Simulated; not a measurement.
# The crystal structure of AlAs

AlAs, cubic, space group Pm3̄m (No. 221), a = 3.289 Å. Cell and atoms were relaxed with PBE.

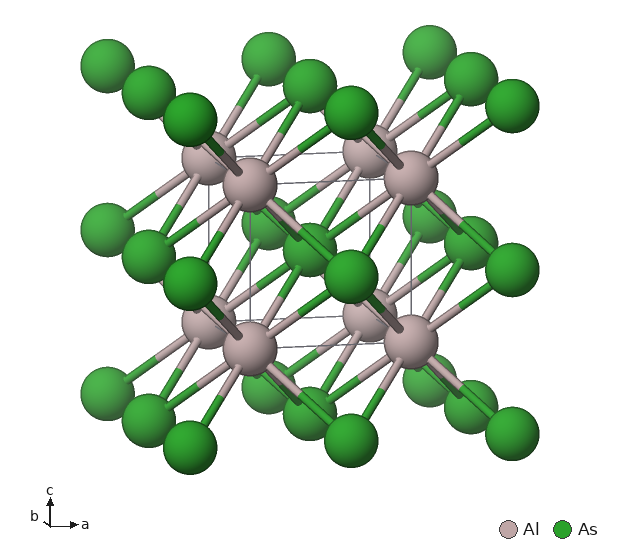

Thin lines mark the conventional cell. Atoms beyond the cell are drawn where they complete the neighbours of those inside.

Around each Al lie eight As, at the corners of a regular cube, 2.85 Å away. The AlAs₈ cubes share faces, edges and corners with one another. Each As is bound to eight Al. The bonds link all atoms into one three-dimensional net.

The conventional cell holds 1 formula unit in 35.6 Å³, which makes a density of 4.76 g/cm³. The structure was constructed for the calculation and doesn't come from an experiment.

The run (cell relaxation, PBE, AlAs, 2 atoms, k-mesh 12×12×12, cutoff 420 eV) took 2.4 s on 4 threads of Intel Xeon Platinum 8488C (Sapphire Rapids), shared host.
